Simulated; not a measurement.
```xyz
5

B    -1.3806    0.5638    0.0823
F     0.8243   -1.1481    1.6231
Ga    0.5744    0.3076    0.6804
O    -2.5177    0.7416   -0.2832
H     1.8380    1.1677    0.4428
```

Geometry: r2SCAN-D4/def2-SVP.

These are results of an electronic-structure code, isolated molecule in a Gaussian basis; Kohn-Sham density functional theory, functional PBE0, not measurements.

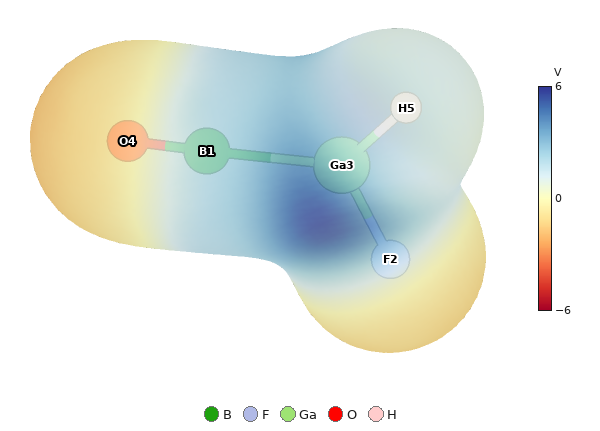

BFGaHO. The electrostatic potential painted on the density surface at 0.004 e/bohr³, seen at a tilt; red is negative and blue positive.

> Describe the electrostatic potential map.

The most negative region (about −1.7 V) lies over O4, the most positive (about +5.5 V) over Ga3. O4 is a likely acceptor of a hydrogen bond.

> How polar is the molecule by this calculation?

Its dipole moment is 2.92 D.

Cost: the run behind this (5 atoms in its input) took 7.8 s on one thread of Arm Neoverse V1. The host was shared, so the time is rough. The program was a development build.
